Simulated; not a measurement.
**Run report: SrTe, Wannier-function calculation**

SrTe (Fm-3m, 2 atoms in the cell), computed with maximally localised Wannier functions of HSE06 bands, plane waves, PAW, no spin polarisation (unnamed code).

The structure was built on a prototype by a generator. The geometry comes from this level: r2SCAN. It belongs to a series of runs on one base structure; here: cation s and anion p, disentangled. Figures and captions count atoms from 1; the log counts them from 0 in places.

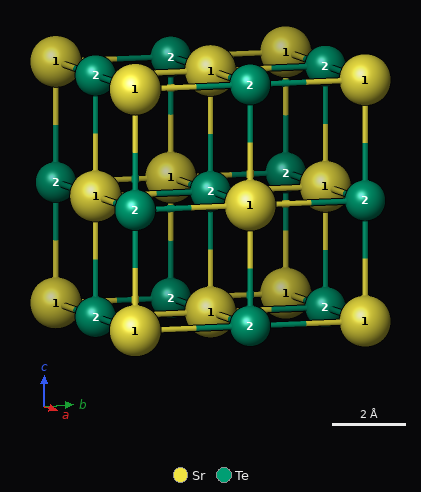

*The structure as given in the input (ball-and-stick view of the cell 4 times as large as that of the calculation, set on its symmetry axes, seen slightly off an axis; atoms are numbered from 1 in the order of the input). An atom can appear more than once, as a periodic image.*

Near neighbours in the periodic cell (some may lie outside the picture): Sr has 6 Te at 3.35 Å; Te has 6 Sr at 3.35 Å.

**Input file**
```yaml
crystal:
  lattice:
    - [0.0, 3.352758202, 3.352758202]
    - [3.352758202, 0.0, 3.352758202]
    - [3.352758202, 3.352758202, 0.0]
  atoms:
    - { symbol: Sr, position: [0.0, 0.0, 0.0] }
    - { symbol: Te, position: [0.5, 0.5, 0.5] }
kpoints:
  mp_grid: { grid: [4, 4, 4] }
  band_path:
    path:
      - [0.0, 0.0, 0.0]
      - [0.5, 0.0, 0.5]
      - [0.625, 0.25, 0.625]
      - [0.375, 0.375, 0.75]
      - [0.5, 0.5, 0.5]
      - [0.5, 0.25, 0.75]
      - [0.0, 0.5, 0.5]
    npoints: 1
hamiltonian:
  xc: hse06
scf:
  occupations: { method: fixed }
  n_extra_bands: 6
output:
  forces: false
  stress: false
  eigenvalues: true
  wannier:
    kmesh: [4, 4, 4]
    projections: [{ species: Sr, l: s, shell: 5 }, { species: Te, l: p, shell: 5 }]
    minimise: true
    write_hr: true
    conv_tol: 1.0e-08
    max_iter: 3000
    disentanglement: { window: [-4.0, 20.49], frozen_window: [-1.0, 9.29] }
  write_density: true
  write_potential: true
  elf: true
  volumetric_format: npy
```

**File wannier.win**
```
! dft wannier90 interface
! projections by site (counted from 0) and shell: 0 5S, 1 5P
! states of the run's bands (counted from 1): 1-26
num_bands = 26
num_wann  = 4
num_iter  = 2000
conv_tol = 1e-8
conv_window = 5
dis_win_min = -4.0
dis_win_max = 20.49
dis_froz_min = -1.0
dis_froz_max = 9.29
dis_num_iter = 10000
guiding_centres = true
write_hr = true

begin unit_cell_cart
Ang
                      0.0              3.352758202              3.352758202
              3.352758202                      0.0              3.352758202
              3.352758202              3.352758202                      0.0
end unit_cell_cart

begin atoms_frac
Sr                       0.0                      0.0                      0.0
Te                       0.5                      0.5                      0.5
end atoms_frac

mp_grid = 4 4 4
```

Run on 4 threads of Arm Neoverse V2, 24 GiB of memory available, shared host.

Command:
```bash
dft run input.yaml --threads 4 --pin off --max-ram 3686MiB --backend cpu --events-out ev --progress --plain --runs-dir out
```

**Log**
```
scf.n_extra_bands = 6 over 13 filled bands (N_el = 26.0): the run solves 19 bands
Engine: dft, aarch64-unknown-linux-gnu
Pseudopotentials: kind: paw
Pseudopotential: Sr, paw, valence charge 10, recommended cutoff 420 eV (normal), Sr.paw
Pseudopotential: Te, paw, valence charge 16, recommended cutoff 420 eV (normal), Te.paw
Functional definition: HSE06
  parameter a = 0.25
  parameter omega = 0.11/bohr
  exchange = pbe_x - a*pbe_x_sr(omega) + a*exact_x_sr(omega)
  correlation = pbe_c
davidson cushion auto → on  (no smearing: the cushion is to keep the highest requested band from converging to the state above it; pin scf.eigensolver.cushion to override)
Crystal: 2 atoms, lattice volume = 75.377 Å³
Basis set: ecut = 420 eV, 1459 PW (Γ)
Bands: 19, of which v1, the nominal top of the filled ones, is band 13 counted from 1 (12 counted from 0)
Symmetry: 48 space group operations
Space group: Fm-3m (ITA 225), of the structure as read, at distance tolerance 4.2e-5 Å
k-points: 8 of 64
Non-local potential: Sr, projectors of the file, l = 0: 3, l = 1: 2, l = 2: 2
Non-local potential: Te, projectors of the file, l = 0: 2, l = 1: 2, l = 2: 2, l = 3: 2
PAW form: soft (Blöchl's): semilocal exchange-correlation on the pseudo side does not see the compensation charge
PAW frozen core: Sr, regenerated for the run's functional, and the local potential with it (the file was generated under x = pbe(κ = 0.804, μ = 0.2195149727645171), c = pbe(β = 0.06672455060314922))
PAW frozen core: Te, regenerated for the run's functional, and the local potential with it (the file was generated under x = pbe(κ = 0.804, μ = 0.2195149727645171), c = pbe(β = 0.06672455060314922))
PAW one-centre angular grid: Sr, 110 points (default); XC on 64 Gauss nodes
PAW one-centre angular grid: Te, 590 points (default); XC on 64 Gauss nodes
Initial density: superposition of atomic densities (neutral atoms: chi_scale 0, normalization atom), corrected by the library's trained network
Initial wavefunctions: pseudopotential atomic-orbital guess
Functional: x = pbe(κ = 0.804, μ = 0.2195149727645171), c = pbe(β = 0.06672455060314922), warm-up for x = pbe(κ = 0.804, μ = 0.2195149727645171) + 0.25 (exact − pbe) at short range (hse, ω = 0.20786987370883472 Å⁻¹), c = pbe(β = 0.06672455060314922); HSE06 as pw.x's `hse` composes it (authors' and Libxc's form: `xc: wpbeh`)
SCF iter   1: F=—  HF=-10527.666771 eV  |F-HF|=—  |Δ(HF+E_count)|=         —  Δρ=6.67e-4  dr2=3.16e-4  ethr=1.77e-3  ⟨swp⟩=10.0  Hψ=787  notcnv=0
preconditioner: auto → none  [insulator: Δε(μ)=1.757 eV  Ē_g=8.379 eV  n_scr=14 (ndim 8)  ℏωp=12.1 eV  f_vac=0.001]
SCF iter   2: F=-10527.667420 eV  HF=-10527.667380 eV  |F-HF|=3.96e-5  |Δ(HF+E_count)|=   6.10e-4  Δρ=3.01e-4  dr2=3.98e-5  ethr=1.21e-6  ⟨swp⟩=5.6  Hψ=612  notcnv=0
SCF 1 stopped early in 2 iterations: F = -10527.667420 eV  dr2 = 3.98e-5
  greatest PAW one-centre occupation: 0.998 electrons in one spin orbital (limit 2), on the Te atom at site 1 (counted from 0), in its partial waves of l = 2
Initial density: handed on by an earlier stage of this run
Initial wavefunctions: those handed on with the density
Functional: x = pbe(κ = 0.804, μ = 0.2195149727645171) + 0.25 (exact − pbe) at short range (hse, ω = 0.20786987370883472 Å⁻¹), c = pbe(β = 0.06672455060314922); HSE06 as pw.x's `hse` composes it (authors' and Libxc's form: `xc: wpbeh`)
Exchange kernel: α = 0.2500, screened, ω = 0.2079 Å⁻¹, Wigner–Seitz truncation, v(0) = 1042.0028 eV·Å³, q-mesh 4×4×4, nearest image of the exchange supercell L = 18.97 Å, pair-density grid 18×18×18, without the augmentation charges, whose exchange is taken in its separable form by FFT convolution over the k-point mesh (sized by the pseudopotential files, 27×27×27 at the most), smooth part of the exact exchange by density-matrix convolution
Frozen-core exchange: fock
SCF iter   1: F=—  HF=-10535.002954 eV  |F-HF|=—  |Δ(HF+E_count)|=         —  Δρ=2.42e-3  dr2=7.28e-3  ethr=1.53e-6  ⟨swp⟩=7.0  Hψ=797  notcnv=0
preconditioner: auto → none  [insulator: Δε(μ)=2.520 eV  Ē_g=9.716 eV  n_scr=14 (ndim 8)  ℏωp=12.1 eV  f_vac=0.001]
SCF iter   2: F=—  HF=-10535.000399 eV  |F-HF|=—  |Δ(HF+E_count)|=   2.55e-3  Δρ=1.10e-3  dr2=7.42e-4  ethr=1.53e-6  ⟨swp⟩=4.0  Hψ=568  notcnv=0
SCF iter   3: F=—  HF=-10535.003439 eV  |F-HF|=—  |Δ(HF+E_count)|=   3.04e-3  Δρ=7.03e-4  dr2=2.34e-4  ethr=1.53e-6  ⟨swp⟩=4.0  Hψ=512  notcnv=0
SCF iter   4: F=—  HF=-10535.003417 eV  |F-HF|=—  |Δ(HF+E_count)|=   2.20e-5  Δρ=2.78e-4  dr2=3.77e-5  ethr=8.72e-7  ⟨swp⟩=3.0  Hψ=366  notcnv=0
iter 5 solved again at ethr=1.66e-10 eV; its pass at ethr=1.18e-7 eV (dr2=4.32e-8 eV) is discarded
SCF iter   5: F=—  HF=-10535.003417 eV  |F-HF|=—  |Δ(HF+E_count)|=   4.08e-7  Δρ=9.82e-6  dr2=3.83e-6  ethr=1.66e-10  ⟨swp⟩=4.9  Hψ=934  notcnv=0
SCF iter   6: F=-10535.003458 eV  HF=-10535.003459 eV  |F-HF|=8.84e-7  |Δ(HF+E_count)|=   4.18e-5  Δρ=3.34e-5  dr2=1.53e-6  ethr=1.66e-10  ⟨swp⟩=6.0  Hψ=718  notcnv=0
SCF 2 stopped early in 6 iterations: F = -10535.003458 eV  dr2 = 1.53e-6
hybrid outer 1: dexx = +3.610e-3 eV, tail = 4.83e-5 eV
Exchange kernel: α = 0.2500, screened, ω = 0.2079 Å⁻¹, Wigner–Seitz truncation, v(0) = 1042.0028 eV·Å³, q-mesh 4×4×4, nearest image of the exchange supercell L = 18.97 Å, pair-density grid 18×18×18, without the augmentation charges, whose exchange is taken in its separable form by FFT convolution over the k-point mesh (sized by the pseudopotential files, 27×27×27 at the most), smooth part of the exact exchange by density-matrix convolution
Frozen-core exchange: fock
SCF iter   1: F=—  HF=-10535.003558 eV  |F-HF|=—  |Δ(HF+E_count)|=         —  Δρ=2.97e-5  dr2=1.08e-6  ethr=9.30e-7  ⟨swp⟩=2.2  Hψ=338  notcnv=0
preconditioner: auto → none  [insulator: Δε(μ)=2.493 eV  Ē_g=9.664 eV  n_scr=14 (ndim 8)  ℏωp=12.1 eV  f_vac=0.003]
iter 2 solved again at ethr=1.57e-10 eV; its pass at ethr=4.13e-9 eV (dr2=4.08e-8 eV) is discarded
SCF iter   2: F=-10535.003557 eV  HF=-10535.003557 eV  |F-HF|=7.79e-9  |Δ(HF+E_count)|=   3.21e-7  Δρ=1.25e-5  dr2=4.52e-8  ethr=1.57e-10  ⟨swp⟩=3.0  Hψ=841  notcnv=0
SCF 3 converged in 2 iterations: F = -10535.003557 eV  dr2 = 4.52e-8
```

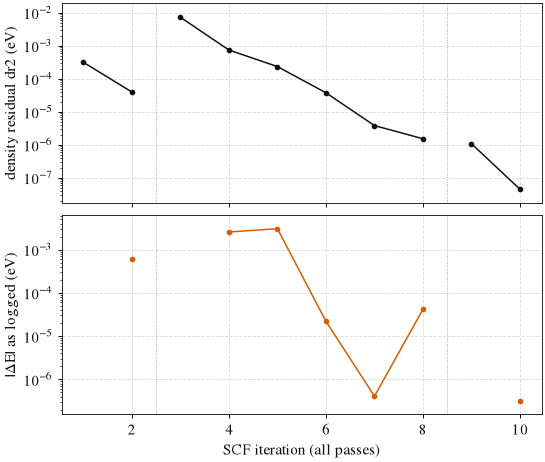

*Convergence of the self-consistent field: density residual dr2 and size of the energy change against the SCF iteration. The run starts with a semilocal functional; after that each stretch between dotted lines is one SCF of the hybrid functional between two exact rebuilds of the exchange operator by the outer loop. Early passes are stopped at a loose threshold.*

The passes take 2, 6 and 2 iterations.

```
hybrid outer 2: dexx = +7.760e-8 eV, tail = 1.09e-7 eV, Δε = 1.81e-3 eV (about 2.43e-4 eV left of the loop's levels)
the search or the solves at the SCF's close seem to have found levels that the self-consistency loop had missed (the run counts 1). By its estimate they hold under 1e-12 electrons; where the run keeps them, the occupations were computed again with them
NSCF: frozen V_eff on 7 k-points
NSCF: frozen V_eff on 11 k-points
the Wannier pass solved 11 of the 64 points of its mesh, and has the states at the others by symmetry: states obtained by the crystal's operations at points that were solved too leave a residual of 4.83e-13 eV (read by the count's bands and the next), within 6.67e-6 eV
NSCF: frozen V_eff on 11 k-points
the Wannier pass solved 11 of the 64 points of its mesh, and has the states at the others by symmetry: states obtained by the crystal's operations at points that were solved too leave a residual of 5.16e-13 eV (read by the count's bands and the next), within 6.67e-6 eV
NSCF: frozen V_eff on 11 k-points
the Wannier pass solved 11 of the 64 points of its mesh, and has the states at the others by symmetry: states obtained by the crystal's operations at points that were solved too leave a residual of 2.25e-13 eV (read by the count's bands and the next), within 6.67e-6 eV
hybrid SCF converged: 2 outer / 8 inner (+2 warm-up), last move |dexx| = 7.76e-8 eV, tail = 1.09e-7 eV
Stability not checked: this state was not tested for a lower state beside it, because the functional holds exact exchange (a hybrid, or Hartree-Fock), whose exchange loop this test does not read (fock_operator; see scf.lower_state_search)
Free energy (F): -10535.003557 eV
Frozen-core exchange: fock
Harris-Foulkes:  -10535.003557 eV  (|F-HF|=7.79e-9)
Internal energy: -10535.003557 eV  (E = F + TS)
E sigma→0 (E₀):  -10535.003557 eV
Fermi energy:    5.998057 eV
--- Per-component energies (eV) ---
  E_band       = -427.844716
  E_kinetic    = 425.432688
  E_local      = -2115.706436  (includes V_loc(G=0)·N_el)
  E_nonlocal   = -109.787116
  E_hartree    = 1055.919682
  E_xc         = -239.098228
  E_vxc        = -213.687066  (∫ρ·V_xc dr)
  E_exx        = -68.679187  (= α·E_x^exact, valence–valence)
  E_paw        = -7355.579996  (= ΣΔE_a)
  E_vpaw       = -388.579698  (= ΣTr[D̂ρ^β])
  E_aug_tail   = -0.000185  (compensation charges beyond the density's cutoff)
  E_ewald      = -2126.952055
  E_core_change = -0.552724  (= ΣΔE_core)
  E_smearing   = -0.000000  (= −TS)
  E_closure    = -0.000000  (closes the sum)
  Σ components = -10535.003557   (vs F -10535.003557, Δ=0.00e0)
--- Band table (eV; the first three rows and the last of 8) ---
  k-point 0: bands = ["-31.3071", "-31.3071", "-31.2964", "-31.2964", "-31.2964", "-31.1314", "-11.8563", "-11.8563", "-11.8563", "-4.8359", "5.9981", "5.9981", "5.9981", "9.6043", "10.1951", "10.1951", "10.1951", "10.8672", "10.8672"]
  k-point 1: bands = ["-31.3070", "-31.3070", "-31.2963", "-31.2962", "-31.2962", "-31.1292", "-11.9258", "-11.8577", "-11.8577", "-4.5051", "4.2032", "5.3555", "5.3555", "10.0496", "10.9752", "10.9752", "12.0090", "12.3358", "12.3358"]
  k-point 2: bands = ["-31.3070", "-31.3070", "-31.2962", "-31.2961", "-31.2961", "-31.1269", "-11.9925", "-11.8592", "-11.8592", "-4.1344", "3.0068", "4.8822", "4.8822", "10.5863", "12.2211", "12.4681", "12.4681", "13.5023", "13.5023"]
  k-point 7: bands = ["-31.3200", "-31.3069", "-31.2962", "-31.2962", "-31.2958", "-31.1119", "-11.9201", "-11.9201", "-11.9004", "-4.2189", "4.3227", "4.3227", "4.4247", "10.8292", "10.8292", "11.3512", "12.8163", "13.3539", "14.5002"]
Wannier search: line search 1 of at most 3000: gauge-dependent spread (as the search counts it) 0.7891702 Å², largest recent change 7.5e-1 Å² and fall left 4.4e-3 Å² against conv_tol 1.0e-8 Å², 0 stops escaped
WARN: [file] by an estimate from the overlaps, the levels of the selected subspace lie 0.064 eV from the frozen bands on average, midway between mesh points. Up to 0.02 eV counts as a good interpolation. More projections, another frozen window or a finer output.wannier.kmesh can bring them closer
```

**File bands.tsv**
```
# k_distance	band_0	band_1	band_2	band_3	band_4	band_5	band_6	band_7	band_8	band_9	band_10	band_11	band_12	band_13	band_14	band_15	band_16	band_17	band_18
# fermi_ev = 5.998057
# lock_threshold_ev = 1e-6
# [0, 0, 0] at k_distance = 0.000000
# [0.5, 0, 0.5] at k_distance = 0.937017
# [0.625, 0.25, 0.625] at k_distance = 1.268303
# [0.375, 0.375, 0.75] at k_distance = 1.842107
# [0.5, 0.5, 0.5] at k_distance = 2.415910
# [0.5, 0.25, 0.75] at k_distance = 3.078482
# [0, 0.5, 0.5] at k_distance = 4.126099
# levels_relative_to = fermi_ev
# free_energy_ev = -10535.003557
# largest_residual_norms_ev = 1.157e-4 1.183e-4 1.106e-4 9.373e-5 8.187e-5 3.847e-4 2.629e-4 2.914e-4 2.943e-4 3.631e-4 6.719e-4 9.009e-4 1.301e-3 1.982e-3 1.549e-3 6.754e-4 1.042e-3 1.208e-3 1.233e-3
0.000000	-37.305116	-37.305116	-37.294442	-37.294442	-37.294442	-37.129436	-17.854370	-17.854370	-17.854370	-10.833912	0.000000	0.000000	0.000000	3.606215	4.197075	4.197075	4.197075	4.869146	4.869146
0.937017	-37.322133	-37.304842	-37.294553	-37.293890	-37.293890	-37.105829	-17.945705	-17.891171	-17.891171	-10.325288	-2.142225	-0.803469	-0.803469	2.492117	4.680082	5.859412	7.239817	7.342295	7.342295
1.268303	-37.317760	-37.304918	-37.294373	-37.293992	-37.293980	-37.110467	-17.929807	-17.922971	-17.878270	-10.228825	-1.914162	-1.830092	-1.000212	3.627487	5.790633	6.565884	6.733965	6.798729	7.160135
1.842107	-37.317760	-37.304918	-37.294373	-37.293992	-37.293980	-37.110467	-17.929807	-17.922971	-17.878270	-10.228825	-1.914162	-1.830092	-1.000212	3.627487	5.790633	6.565884	6.733965	6.798729	7.160135
2.415910	-37.305049	-37.305049	-37.294229	-37.294152	-37.294152	-37.125006	-17.990529	-17.857217	-17.857217	-10.132501	-2.991249	-1.115885	-1.115885	4.588228	6.223044	6.470033	6.470033	7.504266	7.504266
3.078482	-37.318086	-37.304934	-37.294214	-37.294214	-37.293891	-37.109983	-17.918130	-17.918130	-17.898482	-10.216994	-1.675370	-1.675370	-1.573353	4.831148	4.831148	5.353162	6.818266	7.355823	8.502095
4.126099	-37.322133	-37.304842	-37.294553	-37.293890	-37.293890	-37.105829	-17.945705	-17.891171	-17.891171	-10.325288	-2.142225	-0.803469	-0.803469	2.492117	4.680082	5.859412	7.239817	7.342295	7.342295
```

**File rho_z.tsv**
```
# z_ang	rho[e/angstrom^3]
# format = dft-planar-average/11
# lattice	0.000000000	3.352758202	3.352758202
# lattice	3.352758202	0.000000000	3.352758202
# lattice	3.352758202	3.352758202	0.000000000
# sites	2
# site	38	0.000000000	0.000000000	0.000000000
# site	52	3.352758202	3.352758202	3.352758202
0.000000	3.423028e-1
0.148172	3.408170e-1
0.296345	3.327568e-1
0.444517	3.115186e-1
0.592690	2.759193e-1
0.740862	2.334505e-1
0.889034	1.955075e-1
1.037207	1.711420e-1
1.185379	1.633705e-1
1.333551	1.713382e-1
1.481724	1.999797e-1
1.629896	2.630260e-1
1.778069	3.693601e-1
1.926241	5.087819e-1
2.074413	6.516823e-1
2.222586	7.594019e-1
2.370758	7.994972e-1
2.518930	7.594019e-1
2.667103	6.516823e-1
2.815275	5.087819e-1
2.963448	3.693601e-1
3.111620	2.630260e-1
3.259792	1.999797e-1
3.407965	1.713382e-1
3.556137	1.633705e-1
3.704309	1.711420e-1
3.852482	1.955075e-1
4.000654	2.334505e-1
4.148827	2.759193e-1
4.296999	3.115186e-1
4.445171	3.327568e-1
4.593344	3.408170e-1
```

**File wannier.spreads.toml**
```
omega_i_ang2 = 13.036336094665415
omega_d_ang2 = 0.028225167395321233
omega_od_ang2 = 0.6630309524365867
omega_total_ang2 = 13.727592214497323
least_projectability = -1.0354130747236567e-16
b_vectors_match_mmn = true
n_iter = 22
converged = true
rejected_fitted_steps = 0
dis_converged = true
dis_n_iter = 40
dis_n_moved = 1
dis_level_miss = 0.06403123353785352

[[wannier]]
r = [3.293651399182605, 3.239365819330967, 3.293651539386646]
spread = 2.924465272745607

[[wannier]]
r = [3.4661507760837247, 3.4118645874197955, 3.2936519093626955]
spread = 2.9244653151168336

[[wannier]]
r = [3.293652207063657, 3.4118643731698555, 3.466150901177657]
spread = 2.924465347230111

[[wannier]]
r = [1.6757796220486905, 1.6769785741825742, -1.6769785842893425]
spread = 4.954196279404798

[[curvature_check]]
after_line_search = 9
omega_tilde_before_ang2 = 0.7834620110019517
krylov_steps = 44
lowest_ritz_value_ang2 = -0.20769766297446007
residual_ang2 = 4.2989975077935393e-19
settled = true
first_negative_step = 3
curvature_along_ang2 = -0.20474100501514578
angle_rad = 1.0855639998891482
omega_tilde_after_ang2 = 0.6934966639098316
outcome = "escaped"

[[curvature_check]]
after_line_search = 22
omega_tilde_before_ang2 = 0.6912561198319079
krylov_steps = 27
lowest_ritz_value_ang2 = 0.045978713355056815
residual_ang2 = 9.684454913027081e-11
settled = true
outcome = "no-negative-curvature"
```

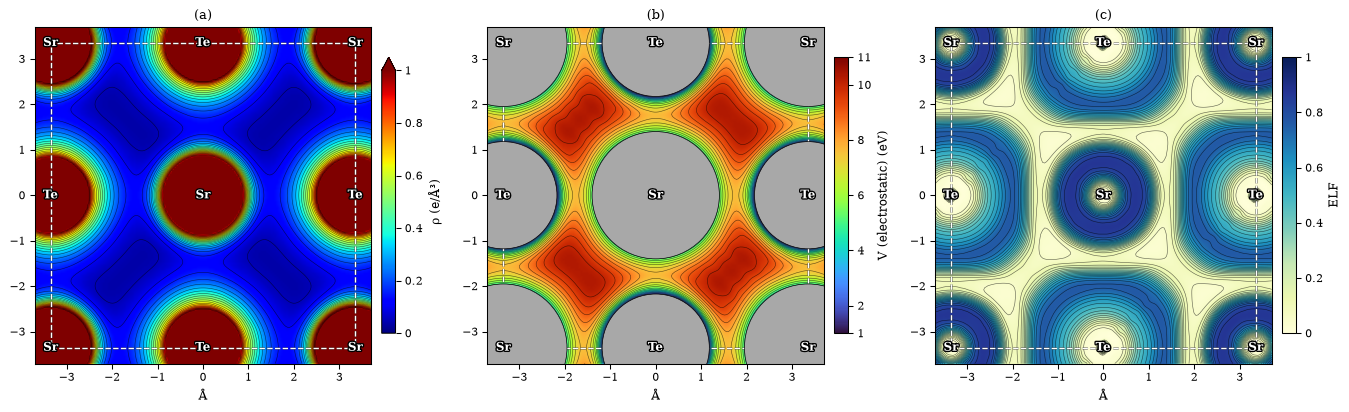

*(a) valence pseudo-density; (b) electrostatic potential (local pseudopotential plus Hartree) felt by an electron; (c) ELF on the (001) plane of the conventional cell. Grey discs, where drawn, cover atomic cores.*

The section cuts through Sr and Te sites. Away from the nuclei the density in this plane falls to 0.04 e/Å³ at its lowest. The strong features right at Sr lie inside the PAW spheres (semicore, d or f shells) and say nothing about bonding. Outside the cores the potential energy rises away from the atoms and is highest about 2.0 Å from the nearest atoms; outside the discs it spans about 8 eV, and its zero is arbitrary. Core electrons are frozen (PAW), so the fields are smoothed inside the atomic spheres.

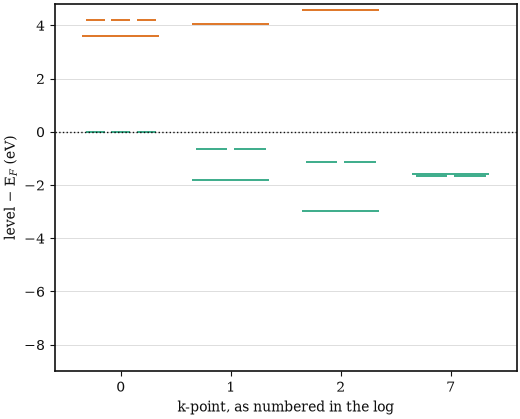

*Kohn–Sham levels near the Fermi level (dotted) at the few k-points that the log prints; levels within 0.02 eV of each other stand side by side.*

Among these points the highest filled and lowest empty levels are 3.61 eV apart; the gap on the full mesh, 2.49 eV, has an edge at a point that isn't printed.

**Summary**

| quantity | value |
| --- | --- |
| outcome | converged |
| space group (tolerance 0.01 Å) | Fm-3m (225) |
| electrons treated | 26 |
| free energy | −10535.0036 eV |
| total spread of the Wannier functions | 13.728 Å² |
| Fermi energy | 5.998 eV |
| gap on the k-point mesh | 2.49 eV |
| wall time | 50 s (CPU time 3 min) |
| peak memory | 0.92 GiB |
